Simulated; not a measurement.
# Simulated STM of Rh(111)-(√3×√3)R30°-La, hcp site, part 2 of 3

Wanted: filled- and empty-state images of Rh(111)-(√3×√3)R30°-La, hcp site.

Plane-wave DFT, PBE-D3(BJ), built-in PAW (the session's first sound run).

So far, work function, upper face (eV): step 2 (relaxing the slab) 2.49.

**3. Images and spectra**

This step: plane-wave DFT, PBE-D3(BJ), built-in PAW; Tersoff-Hamann images.

In the Tersoff-Hamann model the current follows the density of the states between the Fermi level and the bias, at the tip's place. That density is a faint tail, so the mesh is dense, empty bands are added and converged tightly, and narrow windows give the spectrum.

Input file input.yaml:

```yaml
crystal:
  lattice:
    - [4.6540305113, 0.0, 0.0]
    - [2.3270152556, 4.0305086528, 0.0]
    - [0.0, 0.0, 26.7850160291]
  atoms:
    - { symbol: Rh, position: [-1.7e-09, 0.0, 0.3173416059] }
    - { symbol: Rh, position: [0.333333335, 0.3333333317, 0.3173416059] }
    - { symbol: Rh, position: [0.6666666667, 0.6666666683, 0.3173416059] }
    - { symbol: Rh, position: [0.0, 0.6666666667, 0.3992504993] }
    - { symbol: Rh, position: [0.3333333333, 0.0, 0.3992504993] }
    - { symbol: Rh, position: [0.6666666667, 0.3333333333, 0.3992504993] }
    - { symbol: Rh, position: [0.0, 0.3333333333, 0.4796509962] }
    - { symbol: Rh, position: [0.3333333333, 0.6666666667, 0.4796509962] }
    - { symbol: Rh, position: [0.6666666667, 0.0, 0.4803017504] }
    - { symbol: Rh, position: [0.011838139, 0.0, 0.5637196807] }
    - { symbol: Rh, position: [0.3214951943, 0.3451714724, 0.5637196807] }
    - { symbol: Rh, position: [0.6666666667, 0.6548285276, 0.5637196807] }
    - { symbol: La, position: [0.6666666667, 1.0, 0.6417318469] }
kpoints:
  mp_grid: { grid: [18, 18, 1] }
hamiltonian:
  xc: pbe
  dispersion: d3bj
scf:
  occupations: { method: fermi_dirac, width: 0.05 }
  convergence: { dr2_threshold: 1.0e-09 }
  n_extra_bands: 26
efield:
  axis: 3
  dipole_correction: true
  ramp_position: 0.97
  ramp_width: 0.06
output:
  band_densities:
    - { e_range: [-0.05, 0] }
    - { e_range: [-0.4, 0] }
    - { e_range: [-1.2, 0] }
    - { e_range: [0, 0.05] }
    - { e_range: [0, 0.4] }
    - { e_range: [0, 1.2] }
    - { e_range: [-2.0, -1.8] }
    - { e_range: [-1.8, -1.6] }
    - { e_range: [-1.6, -1.4] }
    - { e_range: [-1.4, -1.2] }
    - { e_range: [-1.2, -1.0] }
    - { e_range: [-1.0, -0.8] }
    - { e_range: [-0.8, -0.6] }
    - { e_range: [-0.6, -0.4] }
    - { e_range: [-0.4, -0.2] }
    - { e_range: [-0.2, 0.0] }
    - { e_range: [0.0, 0.2] }
    - { e_range: [0.2, 0.4] }
    - { e_range: [0.4, 0.6] }
    - { e_range: [0.6, 0.8] }
    - { e_range: [0.8, 1.0] }
    - { e_range: [1.0, 1.2] }
    - { e_range: [1.2, 1.4] }
    - { e_range: [1.4, 1.6] }
    - { e_range: [1.6, 1.8] }
    - { e_range: [1.8, 2.0] }
  band_residual_tolerance: 0.0001
  dos: { projected: true, e_range: [-5, 4] }
  write_potential: true
  write_density: true
  volumetric_format: npy
```

The run is started by

```
> dft run input.yaml --threads 4 --pin off --max-ram 6144MiB --backend cpu --events-out ev --progress --plain --runs-dir out
```

Numbers of over 12 decimals in the logs are rounded to 6 here.

Log:

```text
La: projections on atomic orbitals take those of the free atom [Kr 4d10] 4f0 5s2 5p6 5d1 6s2, of charge +0.00 (hamiltonian.pseudopotentials.projection_atoms); the dataset's partial waves leave at most 1.9e-5 of an orbital's norm unspanned inside its sphere
[...]
Crystal: 13 atoms, lattice volume = 502.436 Å³
Basis set: ecut = 420 eV, 9875 PW (Γ)
Bands: 134, of which v1, the nominal top of the filled ones, is band 108 counted from 1 (107 counted from 0)
Symmetry: 6 space group operations
[...]
k-points: 37 of 324 (time reversal used)
[...]
SCF iter   1: F=—  HF=-83089.636915 eV  |F-HF|=—  |Δ(HF+E_count)|=         —  Δρ=1.69e-2  dr2=4.96e1  ethr=1.77e-3  p=0.369 e·Å  D=1.33e-1 V/Å  ΔV_dip=-3.56 eV  dr2_dipole=2.93e1  V_vac-E_F(+/−)=1.55/5.11 eV  ⟨swp⟩=7.4  Hψ=20847  notcnv=0  defer=51
[...]
SCF iter  14: F=-83088.997136 eV  HF=-83088.997136 eV  |F-HF|=1.46e-10  |Δ(HF+E_count)|=  2.33e-10  Δρ=1.00e-7  dr2=1.68e-10  ethr=1.00e-12  p=0.275 e·Å  D=9.92e-2 V/Å  ΔV_dip=-2.66 eV  dr2_dipole=1.69e-11  V_vac-E_F(+/−)=2.48/5.14 eV  ⟨swp⟩=19.0  Hψ=16174  notcnv=0
SCF 1 converged in 14 iterations: F = -83088.997136 eV  dr2 = 1.68e-10
[...]
NSCF: frozen V_eff on 15 k-points
efield: sawtooth ramp at fractional position 0.9700 (kept from the solve that this one continues, or follows in the run), width 0.0600; the density the first Hamiltonian is built on has a dipole p = 0.275 e·Å; the dipole correction subtracts the counter field D = 9.92e-2 V/Å, which shifts the + side's vacuum level by -2.66 eV against the − side's; the planar-averaged density in the ramp window peaks in size at 1.7e-6 e/Å³
[...]
SCF converged after 14 iterations
Free energy (F): -83088.997136 eV
[...]
Internal energy: -83088.834799 eV  (E = F + TS)
E sigma→0 (E₀):  -83088.915967 eV
Entropy (-TS):   -0.162337 eV (-12.487 meV/atom)
Fermi energy:    5.969124 eV
Dipole field:    D = 0.099168 V/Å  (p = 0.275353 e·Å, saw-weighted, corrected)
Work function:   Φ+ = 2.4817 eV   Φ− = 5.1379 eV
[...]
--- Band table (eV; the first three rows and the last of 37) ---
  k-point 0: bands = [... 104 lower, 5.3802, 5.3802, 5.8386, 5.8386, 6.0187, 6.0187, 6.1571, 6.1952, ... 22 higher]
  k-point 1: bands = [... 104 lower, 5.3800, 5.4228, 5.8011, 5.8357, 5.9840, 6.0125, 6.1374, 6.1549, ... 22 higher]
  k-point 2: bands = [... 104 lower, 5.3698, 5.4565, 5.5764, 5.8334, 5.9299, 6.0152, 6.1284, 6.1747, ... 22 higher]
  k-point 36: bands = [... 104 lower, 5.7417, 5.7417, 5.8661, 5.8661, 5.9237, 5.9402, 6.0206, 6.0206, ... 22 higher]
--- Band densities, each state counted as filled ---
  window                                       electrons  max residual (eV)  cut levels
  e_range: [-0.05, 0]                           1.098765             2.7e-6           0
  e_range: [-0.4, 0]                            6.975309             2.7e-6           0
  e_range: [-1.2, 0]                           22.839506             2.7e-6           0
  e_range: [0, 0.05]                            1.290123             7.3e-6           0
  e_range: [0, 0.4]                             8.246914             1.7e-5           0
  e_range: [0, 1.2]                            19.370370             4.7e-5           0
  e_range: [-2, -1.8]                           3.055556             2.5e-6           0
  e_range: [-1.8, -1.6]                         4.530864             2.5e-6           0
  e_range: [-1.6, -1.4]                         3.870370             2.5e-6           0
  e_range: [-1.4, -1.2]                         3.512346             2.5e-6           0
  e_range: [-1.2, -1]                           4.185185             2.4e-6           0
  e_range: [-1, -0.8]                           4.302469             2.5e-6           0
  e_range: [-0.8, -0.6]                         3.858025             2.5e-6           0
  e_range: [-0.6, -0.4]                         3.518519             2.5e-6           0
  e_range: [-0.4, -0.2]                         3.006173             2.5e-6           0
  e_range: [-0.2, 0]                            3.969136             2.7e-6           0
  e_range: [0, 0.2]                             3.820988             1.5e-5           0
  e_range: [0.2, 0.4]                           4.425926             1.7e-5           0
  e_range: [0.4, 0.6]                           4.370370             4.5e-5           0
  e_range: [0.6, 0.8]                           3.407407             4.6e-5           0
  e_range: [0.8, 1]                             1.870370             4.7e-5           0
  e_range: [1, 1.2]                             1.475309             4.1e-5           0
  e_range: [1.2, 1.4]                           1.425926             3.2e-5           0
  e_range: [1.4, 1.6]                           1.154321             3.5e-5           0
  e_range: [1.6, 1.8]                           1.567901             2.8e-5           0
  e_range: [1.8, 2]                             1.555556             3.0e-5           0
```

It took 3.1 min on 4 threads of Arm Neoverse V2, shared host; peak memory 3.2 GiB; 12 min of CPU time.

Reading the cycles: dr2 is the Hartree energy of the density residual (eV), the measure of convergence; HF is the Harris–Foulkes estimate of the energy, which meets the free energy F at convergence.

Numbers from this step:

| Quantity | Value |
| --- | --- |
| energy at zero smearing | -83088.9160 eV |
| work function, upper face | 2.482 eV |
| work function, lower face | 5.138 eV |
| dipole along the normal | 0.2754 e·Å |
| decay constant at -0.05 V | 0.7565 Å⁻¹ |
| decay constant at -0.4 V | 0.7686 Å⁻¹ |
| decay constant at -1.2 V | 0.8070 Å⁻¹ |
| decay constant at +0.05 V | 0.7487 Å⁻¹ |
| decay constant at +0.4 V | 0.7074 Å⁻¹ |
| decay constant at +1.2 V | 0.6008 Å⁻¹ |
| step between the vacuum levels | -2.656 eV |

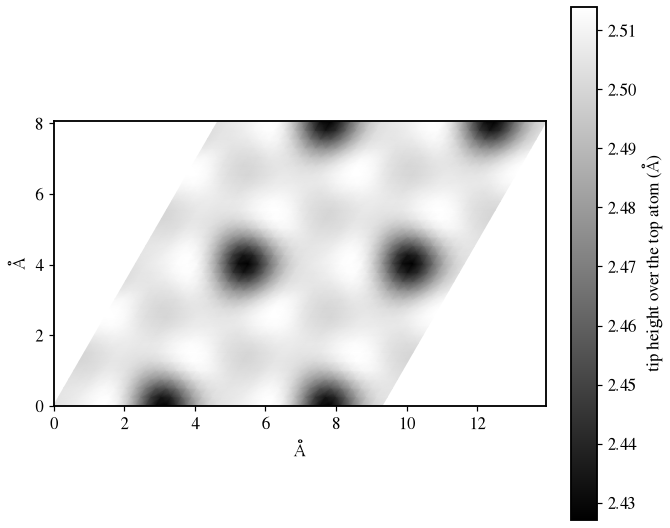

Tip height over the top atom over a1 and a2. Constant current at the density 1.997e-03 e/Å^3, sample bias +0.4 V. The cell is repeated, with its origin at the lower left corner.

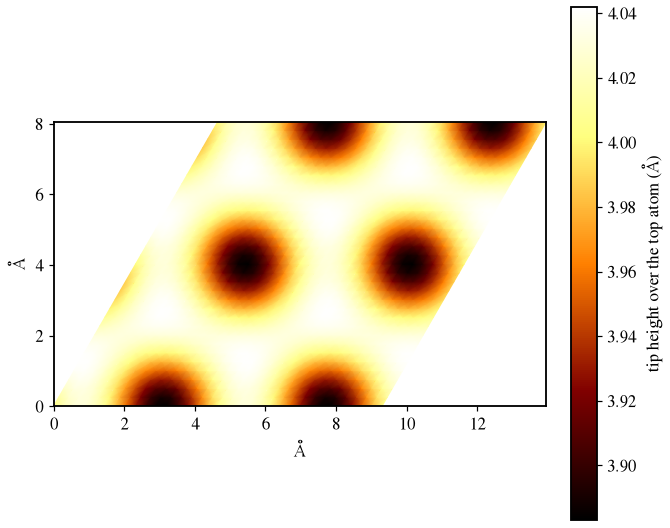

Tip height over the top atom over a1 and a2. Constant current at the density 2.830e-03 e/Å^3, sample bias +1.2 V. The cell is repeated, with its origin at the lower left corner.

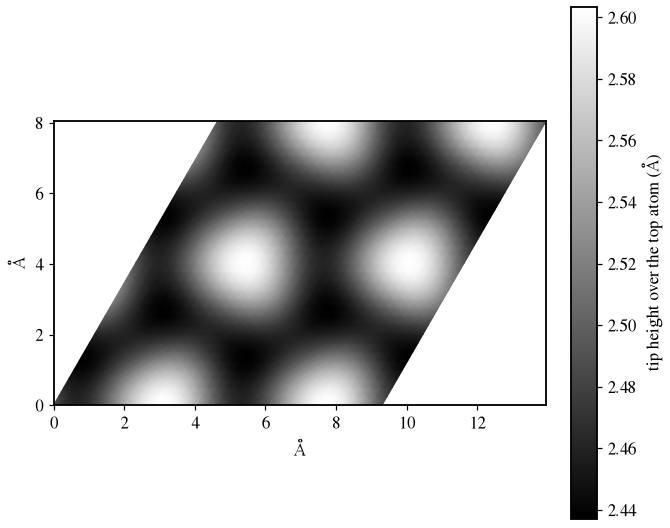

Tip height over the top atom over a1 and a2. Constant current at the density 2.125e-04 e/Å^3, sample bias -0.05 V. The cell is repeated, with its origin at the lower left corner.

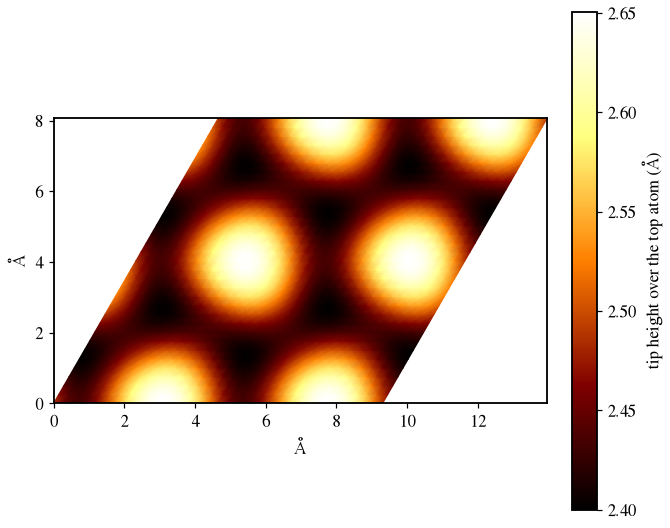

Tip height over the top atom over a1 and a2. Constant current at the density 1.380e-03 e/Å^3, sample bias -0.4 V. The cell is repeated, with its origin at the lower left corner.

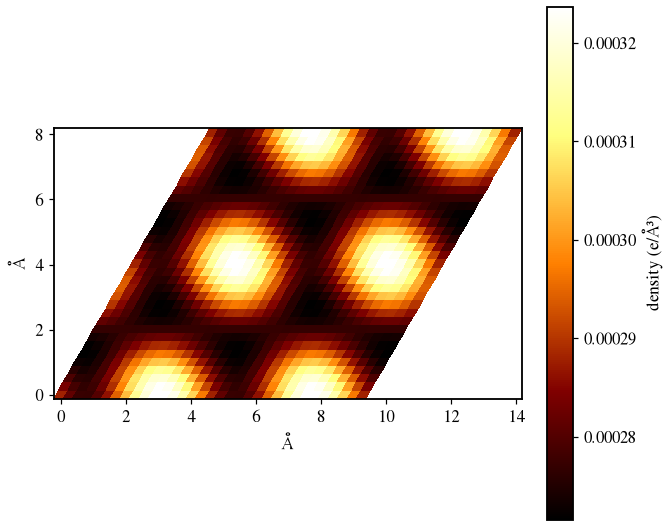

Density over a1 and a2. Constant height 4 Å over the top atom, sample bias -1.2 V. The cell is repeated, with its origin at the lower left corner.

Local density of states 4 A over the top atom against energy, zero at the Fermi level; values in e/(Å³ eV):

```tsv
energy (eV)	mean over the cell	over La (atom 13)
-1.90	5.0e-5	6.2e-5
-1.70	4.5e-5	6.0e-5
-1.50	2.0e-4	2.5e-4
-1.30	1.5e-4	1.7e-4
-1.10	1.5e-4	1.6e-4
-0.90	1.8e-4	2.1e-4
-0.70	8.3e-5	1.1e-4
-0.50	2.1e-4	2.4e-4
-0.30	2.2e-4	2.5e-4
-0.10	6.0e-4	6.5e-4
-0.03	5.3e-4	5.7e-4
0.03	5.9e-4	6.1e-4
0.10	6.4e-4	6.6e-4
0.30	8.0e-4	7.8e-4
0.50	0.00126	0.00121
0.70	0.00233	0.00217
0.90	0.00438	0.00386
1.10	0.00475	0.00374
1.30	0.00264	0.00254
1.50	0.00287	0.00342
1.70	0.00290	0.00443
1.90	0.00362	0.00681
```

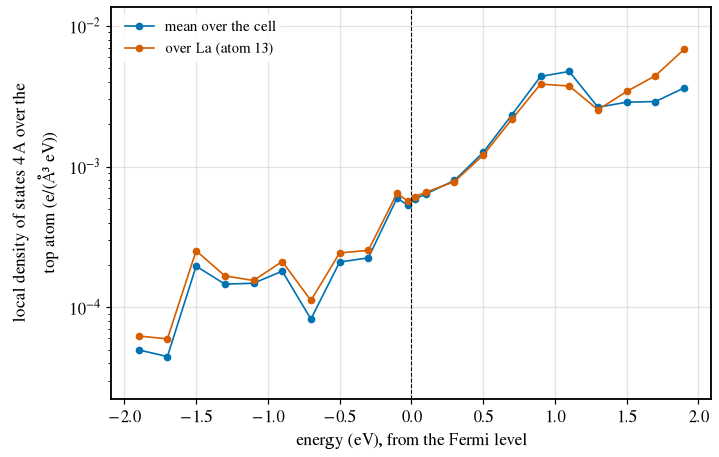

Local density of states 4 A over the top atom against energy.

States from -0.05 to 0 eV. The planar mean of the window's density by height over the top atom:

```tsv
height over the top atom (Å)	planar mean of the window's density (e/Å³)
1.50	5.3e-4
1.75	4.5e-4
2.00	3.6e-4
2.25	2.8e-4
2.50	2.1e-4
2.75	1.6e-4
3.00	1.1e-4
3.25	8.0e-5
3.50	5.6e-5
3.75	3.9e-5
4.00	2.7e-5
4.25	1.8e-5
4.50	1.2e-5
4.75	8.2e-6
5.00	5.5e-6
5.25	3.6e-6
5.50	2.4e-6
5.75	1.6e-6
6.00	1.0e-6
6.25	6.7e-7
6.50	4.3e-7
6.75	2.8e-7
7.00	1.8e-7
7.25	1.1e-7
```

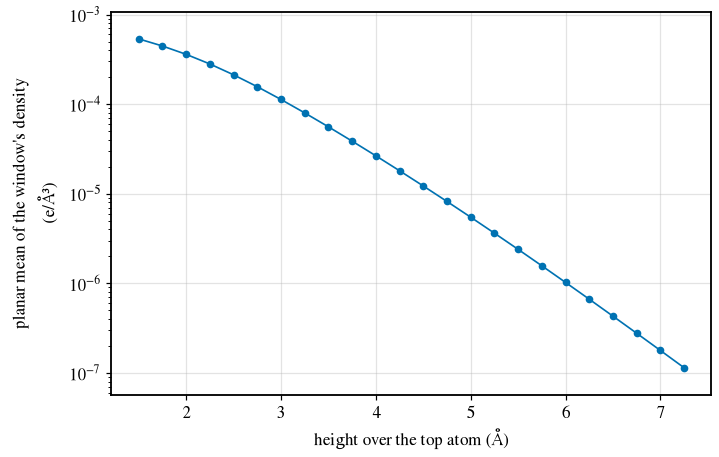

Planar mean of the window's density, plotted against height over the top atom.

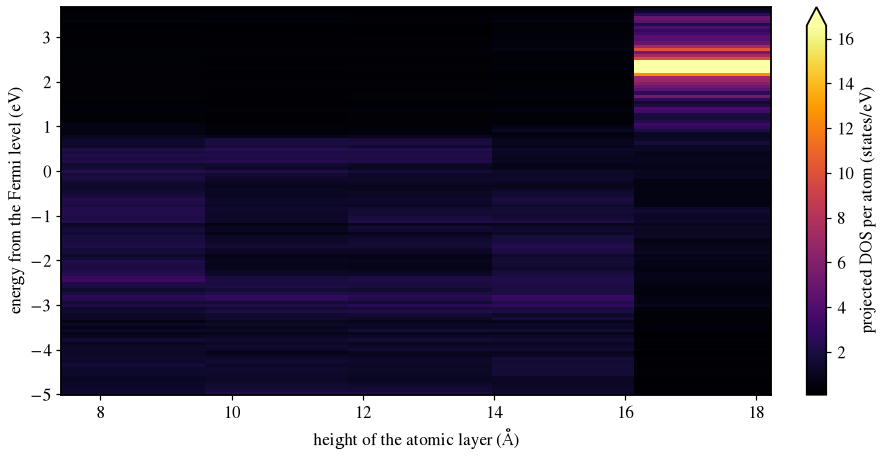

Projected DOS per atom over height of the atomic layer and energy from the Fermi level. Layers: Rh3 Rh3 Rh3 Rh3 La from below.

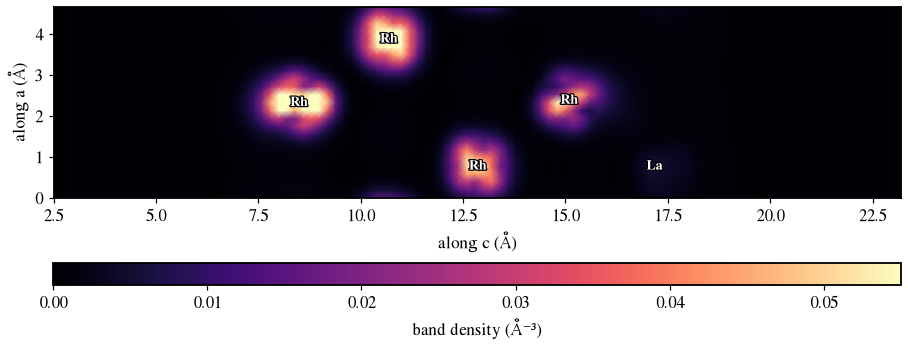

Band density in the ca plane at fractional y = 0.000, with atoms of Rh and La within 0.2 Å of it. The map starts off the cell's origin, so that atoms lie inside it. The far vacuum is left out of the map.

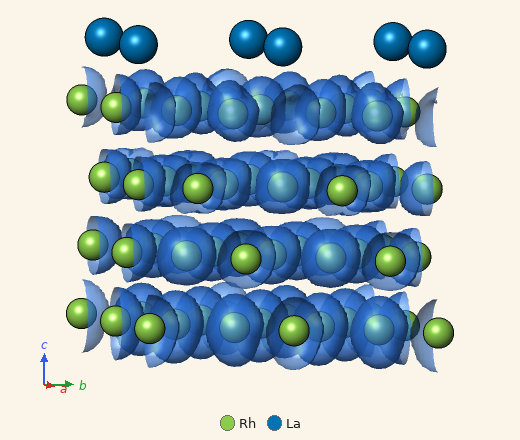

Surface of band density = 0.0077 Å⁻³, which holds about 70 % of the integral of its size. 2×2×1 cells are drawn.

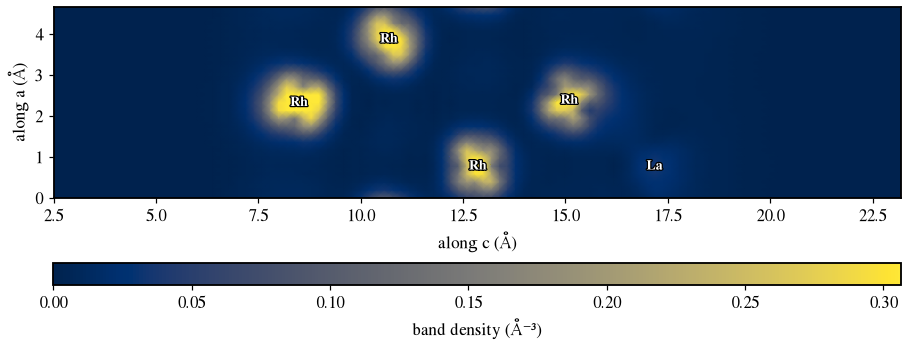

Band density in the ca plane at fractional y = 0.000, with atoms of Rh and La within 0.2 Å of it. The map starts off the cell's origin, so that atoms lie inside it. The far vacuum is left out of the map.

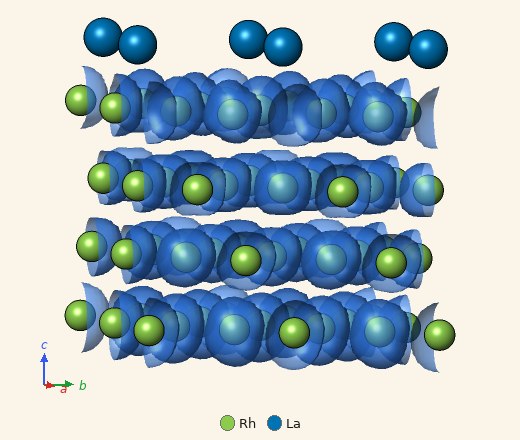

Surface of band density = 0.044 Å⁻³, which holds about 70 % of the integral of its size. 2×2×1 cells are drawn.

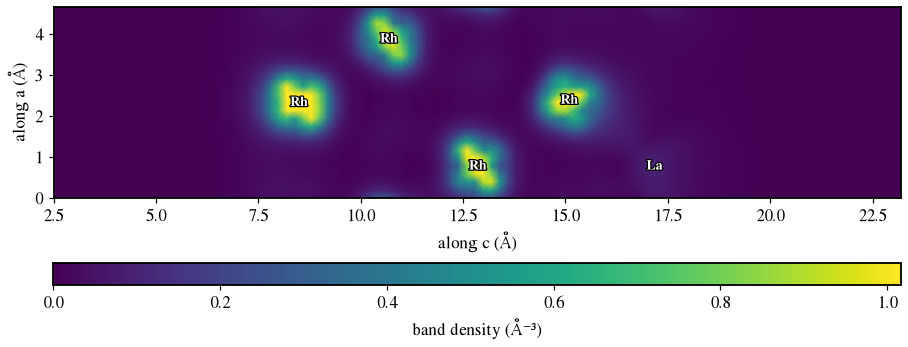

Band density in the ca plane at fractional y = 0.000, with atoms of Rh and La within 0.2 Å of it. The map starts off the cell's origin, so that atoms lie inside it. The far vacuum is left out of the map.

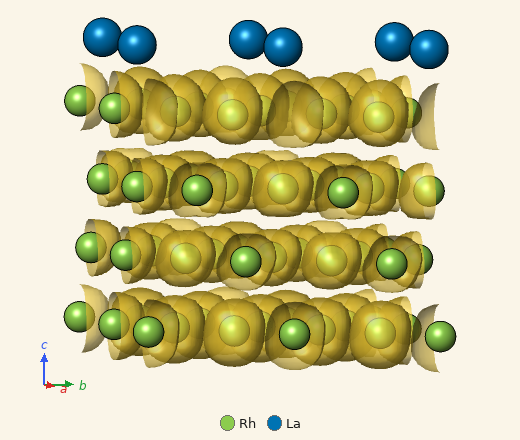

Surface of band density = 0.13 Å⁻³, which holds about 70 % of the integral of its size. 2×2×1 cells are drawn.

By hand: a state at energy E under a flat barrier decays with κ = 0.512 √(barrier in eV) Å⁻¹. For the window at +0.05 V the mean barrier is 2.48 − (+0.03) = 2.46 eV, so κ = 0.80 Å⁻¹ for states at the zone centre; the fit gives 0.75 Å⁻¹. It is smaller, as where the barrier has not reached its full height so near the surface.

Over the biases and setpoints the corrugation runs from 0.0058 to 0.33 Å.

(Continued in part 3 of 3.)

[Logs are printed without paths, hosts, clocks, repeated set-up lines and the standing remarks that a program may print on its own settings, such as how far it seeks lower states.]

[Hosts, paths, dates, database ids (printed as entryN), source tags and the programs' standing remarks are cut or masked in the printed files.]
